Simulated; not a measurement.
Input file:

```
crystal:
  periodic: [false, false, false]
  atoms:
    - {symbol: C, position_ang: [-1.244177, -0.758268, 1.220927]}
    - {symbol: O, position_ang: [-0.089656, -0.034217, 0.837296]}
    - {symbol: C, position_ang: [0.074334, 0.079509, -0.508488]}
    - {symbol: F, position_ang: [-0.892590, 0.879633, -1.067459]}
    - {symbol: C, position_ang: [1.440787, 0.701475, -0.759185]}
    - {symbol: F, position_ang: [1.693649, 0.685733, -2.087586]}
    - {symbol: F, position_ang: [1.463897, 1.979253, -0.341520]}
    - {symbol: H, position_ang: [-1.248849, -1.753040, 0.759558]}
    - {symbol: H, position_ang: [-1.203165, -0.862636, 2.303359]}
    - {symbol: H, position_ang: [-2.154470, -0.223782, 0.939948]}
    - {symbol: H, position_ang: [0.010542, -0.891905, -1.022401]}
    - {symbol: H, position_ang: [2.226696, 0.143045, -0.240549]}
basis:
  gaussian: {orbitals: def2-TZVPP}
hamiltonian: {xc: pbe0, dispersion: d4}
output: {orbitals: {seedname: orbitals}}
```

Launched as:

```sh
dft run in.yaml --threads 4 --pin off --events-out ev --progress --plain --max-ram 11315MiB
```

Geometry: PBE0-D4/def2-TZVP.

These are results of RKS PBE0-D4/def2-TZVPP, not measurements.

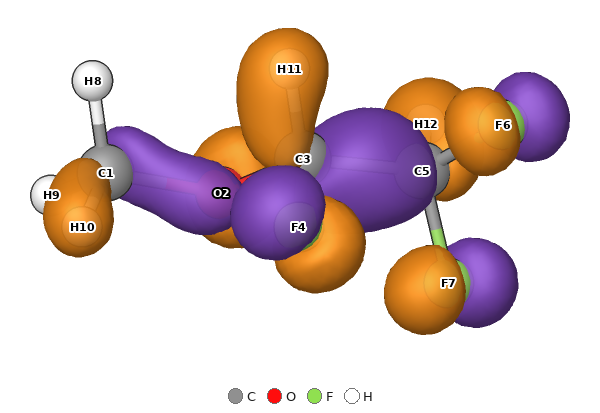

C₃H₅F₃O (SMILES COC(F)C(F)F). The HOMO−1 at ±0.15 Å⁻³ᐟ² (orange and purple are the two phases), seen from one side.

Where does this orbital lie, and at what energy?

Its weight (Hirshfeld) is mainly on F4 (about 15 %), C3 (about 15 %), C5 (about 15 %), O2 (about 15 %), F7 (about 10 %) and F6 (about 10 %). Its energy is −9.52 eV.
